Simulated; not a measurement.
Given this structure, the geometry relaxed with DFT, LDA (PW92), plane waves (420 eV) with PAW, scalar-relativistic; the starting structure was generated, so it need not be a known form of this composition, written in its standard cell:

Space group P6_3/mmc (No. 194). a = 2.739 Å, b = 2.739 Å, c = 8.820 Å, α = 90.00°, β = 90.00°, γ = 120.00°
```
atom  site  symmetry       x       y       z
  Re    2a      -3m.  0.0000  0.0000  0.0000
  Re    2c      -6m2  0.3333  0.6667  0.2500
```

Predict the [100] zone-axis pattern (300 kV, kinematic, B = 1 Å²).

The spots form a rectangular net whose two shortest vectors correspond to d = 8.82 Å and 2.37 Å, 90.0° apart. They are 0 0 1 (itself extinct) and 0 1 0. The pattern has symmetry 2mm. A screw axis and a glide plane both extinguish reflections such as 0 0 1, 0 0 3, 0 0 5; reflections such as 0 3 -1, 0 3 1, 0 3 -3 are allowed by the space group but vanish because the atoms sit on special positions; reflections such as 0 0 2, 0 0 6, 0 0 10 are allowed by the space group alone, but for these atoms absent or too weak to see.

Strongest reflections with d > 0.80 Å, one of each family (|F|² from tabulated Gaussian fits of the electron scattering factors, times a small damping for the curvature of the Ewald sphere):

| hkl | d (Å) | I (strongest = 100) |
| --- | --- | --- |
| 0 0 4 | 2.205 | 100 |
| 0 1 2 | 2.089 | 51 |
| 0 1 1 | 2.291 | 20 |
| 0 0 8 | 1.103 | 20 |
| 0 1 6 | 1.250 | 16 |
| 0 1 3 | 1.846 | 13 |

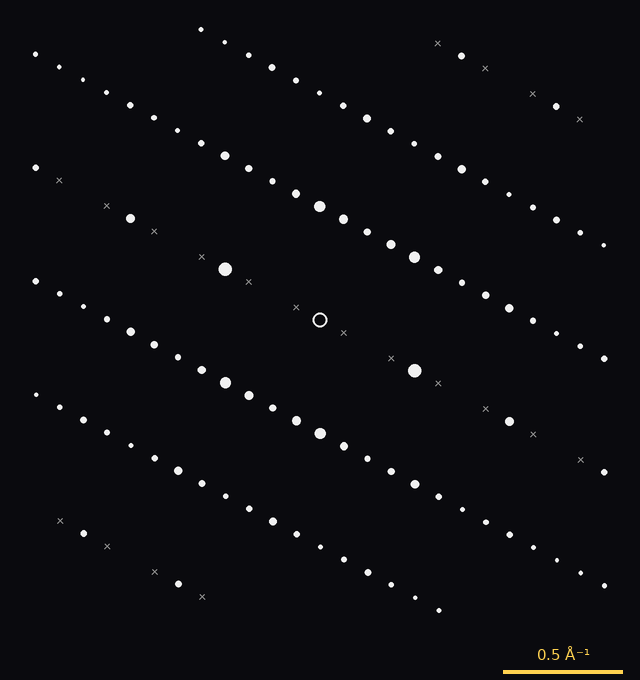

Calculated pattern, seen from the source side with [100] pointing towards the source; crosses mark the places of extinct reflections.

The run behind this (4 atoms in its input) took 14 s on 2 threads (processor not recorded). The program was a development build.
